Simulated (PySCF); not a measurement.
# Run report: CH₃F₂OSi, geometry relaxation

- system: CH₃F₂OSi, multiplicity 2
- method: PBE0-D3(BJ)/def2-SVP geometry optimisation, gas phase (PySCF 2.14.0)

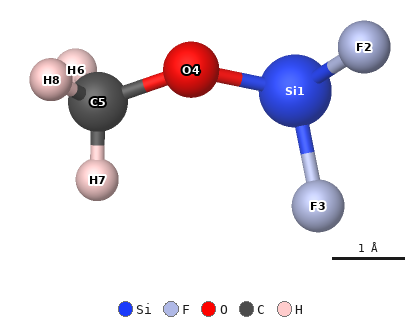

Figure 1. The structure as given in the input (ball-and-stick view, seen at a tilt; atoms are numbered from 1 in the order of the input). Bond lengths as drawn: C–H 1.09 Å, C–O 1.42 Å, F–Si 1.57 to 1.64 Å and O–Si 1.59 Å.

## Key numbers

```tsv
quantity	value
outcome	converged
total energy	−603.636921 hartree
⟨S²⟩	0.751
dipole moment	2.54 D
point group	C1
hardware	1 CPU thread, shared host
wall time	61 s
peak memory	0.46 GiB
```

## The input
```
{"job": {"xc": "PBE0", "basis": "def2-SVP", "d3": "d3bj", "grid": 2, "kind": "geom", "shake": 0.01}, "charge": 0, "multiplicity": 2}
Si     0.091072     0.896528     1.269191
F      1.411335     0.967962     2.120974
F      0.138882     2.277735     0.393226
O      0.330651    -0.357357     0.320351
C     -0.366072    -0.855580    -0.816608
H     -1.326314    -1.285739    -0.529408
H     -0.521839    -0.058663    -1.537533
H      0.288363    -1.613438    -1.248092
```

The first line tells a small driver script what to run in PySCF; the rest is the geometry in Å.

Run as:
```bash
OMP_NUM_THREADS=1 python <driver script> task.json out
```

## Output
```
step   0  E = -603.63192961  max force = 0.033129
step   1  E = -603.63637848  max force = 0.006501
step   2  E = -603.63678682  max force = 0.002600
step   3  E = -603.63684875  max force = 0.001122
step   4  E = -603.63686527  max force = 0.000572
step   5  E = -603.63687310  max force = 0.000632
step   6  E = -603.63687541  max force = 0.000538
step   7  E = -603.63688139  max force = 0.000731
step   8  E = -603.63689439  max force = 0.000757
step   9  E = -603.63690333  max force = 0.000987
step  10  E = -603.63691236  max force = 0.000683
step  11  E = -603.63692079  max force = 0.000194
optimisation converged
```

## Trajectory as extended XYZ (Å, eV, eV/Å), 12 frames, from step=0 to step=11
```
8
Properties=species:S:1:pos:R:3:forces:R:3 step=0 energy=-16425.66145
Si    0.0911    0.8965    1.2692   -0.8754   1.7036  -0.2979
F     1.4113    0.9680    2.1210    1.2221   0.0487   1.2564
F     0.1389    2.2777    0.3932   -0.3274  -0.3065   0.1438
O     0.3306   -0.3574    0.3204   -0.3220  -1.5809  -1.3696
C    -0.3661   -0.8556   -0.8166    0.7740   0.3129   0.8943
H    -1.3263   -1.2857   -0.5294   -0.2772  -0.2253   0.0445
H    -0.5218   -0.0587   -1.5375   -0.1264   0.3390  -0.4191
H     0.2884   -1.6134   -1.2481   -0.0676  -0.2915  -0.2524
8
Properties=species:S:1:pos:R:3:forces:R:3 step=1 energy=-16425.78251
Si    0.1322    0.8569    1.3005   -0.3343  -0.2396   0.3108
F     1.4274    0.9607    2.2583    0.0269   0.0562  -0.2006
F    -0.0066    2.1980    0.4124    0.1637   0.1848  -0.1069
O     0.3576   -0.4331    0.3189    0.2568   0.0361   0.1223
C    -0.3487   -0.8203   -0.8256   -0.1359  -0.1014  -0.1549
H    -1.3347   -1.2453   -0.5643    0.0440   0.0372  -0.0254
H    -0.4997    0.0186   -1.5269    0.0059  -0.0064   0.0462
H     0.2325   -1.6017   -1.3388   -0.0271   0.0332   0.0085
8
Properties=species:S:1:pos:R:3:forces:R:3 step=2 energy=-16425.79362
Si    0.1047    0.8506    1.3156    0.0760  -0.0197  -0.0343
F     1.4349    0.9616    2.2203   -0.0254   0.0330   0.0436
F     0.0184    2.1857    0.4039   -0.0198   0.0860   0.0077
O     0.3505   -0.4370    0.3348    0.0220  -0.1337   0.0068
C    -0.3498   -0.8190   -0.8200   -0.0662   0.0172  -0.0417
H    -1.3355   -1.2476   -0.5713    0.0032   0.0009  -0.0006
H    -0.4992    0.0298   -1.5080    0.0023   0.0072   0.0034
H     0.2360   -1.5901   -1.3409    0.0080   0.0091   0.0151
8
Properties=species:S:1:pos:R:3:forces:R:3 step=3 energy=-16425.79531
Si    0.1123    0.8463    1.3112   -0.0047   0.0082  -0.0114
F     1.4316    0.9612    2.2309   -0.0045   0.0090   0.0042
F     0.0253    2.1906    0.4102    0.0072   0.0095   0.0084
O     0.3548   -0.4443    0.3310    0.0360  -0.0577   0.0228
C    -0.3530   -0.8189   -0.8229   -0.0352   0.0241  -0.0315
H    -1.3384   -1.2464   -0.5720   -0.0004   0.0018   0.0069
H    -0.5025    0.0340   -1.5057   -0.0008   0.0022  -0.0004
H     0.2300   -1.5886   -1.3483    0.0024   0.0030   0.0010
8
Properties=species:S:1:pos:R:3:forces:R:3 step=4 energy=-16425.79576
Si    0.1173    0.8392    1.3093   -0.0189   0.0294  -0.0043
F     1.4305    0.9552    2.2374    0.0055  -0.0091  -0.0021
F     0.0382    2.1879    0.4128    0.0065  -0.0236   0.0054
O     0.3586   -0.4531    0.3295    0.0274  -0.0173   0.0128
C    -0.3571   -0.8152   -0.8250   -0.0142   0.0169  -0.0066
H    -1.3421   -1.2415   -0.5710   -0.0027   0.0003  -0.0004
H    -0.5071    0.0438   -1.4998   -0.0005   0.0020   0.0004
H     0.2217   -1.5822   -1.3587   -0.0030   0.0013  -0.0051
8
Properties=species:S:1:pos:R:3:forces:R:3 step=5 energy=-16425.79597
Si    0.1245    0.8287    1.3093   -0.0124   0.0325   0.0071
F     1.4335    0.9407    2.2436    0.0082  -0.0201  -0.0045
F     0.0566    2.1792    0.4144    0.0017  -0.0308  -0.0006
O     0.3624   -0.4650    0.3288    0.0037   0.0057  -0.0019
C    -0.3636   -0.8078   -0.8269    0.0095   0.0101   0.0111
H    -1.3489   -1.2322   -0.5715   -0.0032   0.0005  -0.0027
H    -0.5127    0.0610   -1.4892   -0.0022   0.0023  -0.0010
H     0.2081   -1.5706   -1.3740   -0.0053  -0.0003  -0.0074
8
Properties=species:S:1:pos:R:3:forces:R:3 step=6 energy=-16425.79603
Si    0.1355    0.8135    1.3122    0.0058   0.0153   0.0166
F     1.4434    0.9129    2.2495    0.0054  -0.0213  -0.0055
F     0.0816    2.1647    0.4183   -0.0021  -0.0191  -0.0050
O     0.3644   -0.4804    0.3280   -0.0254   0.0248  -0.0133
C    -0.3733   -0.7952   -0.8296    0.0277  -0.0040   0.0189
H    -1.3603   -1.2159   -0.5744   -0.0030   0.0014  -0.0051
H    -0.5191    0.0869   -1.4748   -0.0025   0.0028   0.0001
H     0.1880   -1.5526   -1.3946   -0.0059   0.0001  -0.0066
8
Properties=species:S:1:pos:R:3:forces:R:3 step=7 energy=-16425.79620
Si    0.1431    0.8038    1.3170    0.0185  -0.0080   0.0133
F     1.4544    0.8894    2.2508    0.0006  -0.0122  -0.0037
F     0.0959    2.1555    0.4241   -0.0016  -0.0011  -0.0039
O     0.3621   -0.4881    0.3276   -0.0376   0.0246  -0.0117
C    -0.3800   -0.7860   -0.8318    0.0277  -0.0097   0.0125
H    -1.3691   -1.2033   -0.5792   -0.0018   0.0022  -0.0040
H    -0.5215    0.1037   -1.4675   -0.0020   0.0030   0.0010
H     0.1750   -1.5409   -1.4065   -0.0038   0.0011  -0.0036
8
Properties=species:S:1:pos:R:3:forces:R:3 step=8 energy=-16425.79655
Si    0.1537    0.7909    1.3269    0.0270  -0.0380  -0.0030
F     1.4732    0.8516    2.2508   -0.0053   0.0060   0.0023
F     0.1138    2.1455    0.4389    0.0021   0.0209   0.0018
O     0.3543   -0.4955    0.3263   -0.0389   0.0141   0.0018
C    -0.3891   -0.7731   -0.8365    0.0151  -0.0108  -0.0034
H    -1.3821   -1.1849   -0.5898   -0.0002   0.0024  -0.0015
H    -0.5229    0.1254   -1.4615   -0.0004   0.0030   0.0013
H     0.1590   -1.5259   -1.4206    0.0007   0.0023   0.0007
8
Properties=species:S:1:pos:R:3:forces:R:3 step=9 energy=-16425.79679
Si    0.1679    0.7713    1.3391    0.0229  -0.0507  -0.0160
F     1.4942    0.8011    2.2542   -0.0051   0.0174   0.0083
F     0.1416    2.1335    0.4623    0.0046   0.0271   0.0044
O     0.3431   -0.5074    0.3239   -0.0343   0.0112   0.0138
C    -0.4014   -0.7556   -0.8442    0.0054  -0.0101  -0.0138
H    -1.3992   -1.1608   -0.6062    0.0014   0.0015  -0.0002
H    -0.5248    0.1555   -1.4528    0.0014   0.0015   0.0008
H     0.1387   -1.5037   -1.4418    0.0039   0.0021   0.0027
8
Properties=species:S:1:pos:R:3:forces:R:3 step=10 energy=-16425.79704
Si    0.1708    0.7649    1.3443    0.0116  -0.0351  -0.0168
F     1.4987    0.7844    2.2575   -0.0032   0.0138   0.0077
F     0.1507    2.1320    0.4747    0.0040   0.0181   0.0039
O     0.3360   -0.5100    0.3235   -0.0215   0.0043   0.0146
C    -0.4045   -0.7505   -0.8485    0.0002  -0.0039  -0.0132
H    -1.4041   -1.1543   -0.6161    0.0019   0.0005   0.0003
H    -0.5236    0.1642   -1.4527    0.0023   0.0008   0.0004
H     0.1359   -1.4967   -1.4481    0.0047   0.0015   0.0031
8
Properties=species:S:1:pos:R:3:forces:R:3 step=11 energy=-16425.79727
Si    0.1679    0.7614    1.3490   -0.0056   0.0067  -0.0060
F     1.4943    0.7761    2.2646   -0.0013  -0.0005   0.0022
F     0.1550    2.1346    0.4878    0.0003  -0.0037   0.0005
O     0.3266   -0.5103    0.3247    0.0015  -0.0068   0.0100
C    -0.4035   -0.7487   -0.8540   -0.0024   0.0054  -0.0065
H    -1.4045   -1.1540   -0.6303    0.0021  -0.0007  -0.0009
H    -0.5188    0.1675   -1.4567    0.0028  -0.0007  -0.0001
H     0.1431   -1.4928   -1.4505    0.0026   0.0004   0.0008
```

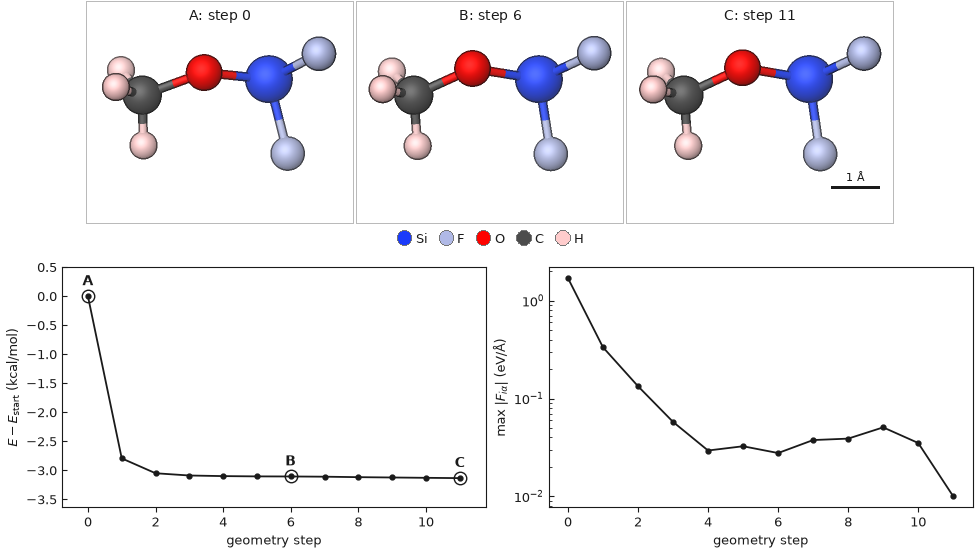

Figure 2. Frames of the relaxation (ball-and-stick view, seen at a tilt) above the curves, on which the letters mark them (steps are counted from 0).

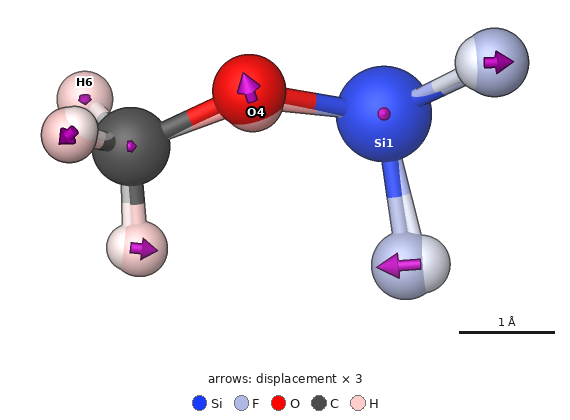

Figure 3. Start (faint) and end (solid) with the displacements as pink arrows, magnified 3 times (ball-and-stick view, seen at a tilt). The two geometries are laid on each other by the best rigid fit. After 11 geometry steps the energy has fallen by 3.13 kcal/mol. The largest force component goes from 1.7 to 0.01 eV/Å. The largest move after the best rigid fit is that of F3, 0.16 Å. By element the largest moves are F 0.16 Å, O 0.11 Å, H 0.10 Å, Si 0.03 Å, C 0.03 Å. Among the contacts that change: Si1–O4 1.591 → 1.641 Å, Si1–F2 1.573 → 1.612 Å, O4–C5 1.423 → 1.407 Å, Si1–F3 1.636 → 1.621 Å. Among the angles that change: Si1–O4–C5 132.7° → 127.2°, F2–Si1–F3 103.1° → 107.5°, F2–Si1–O4 103.4° → 106.4°. (Atoms are counted from 1 in the order of the input.)

Hardware: one thread of Arm Neoverse V1. The machine was shared with other jobs.
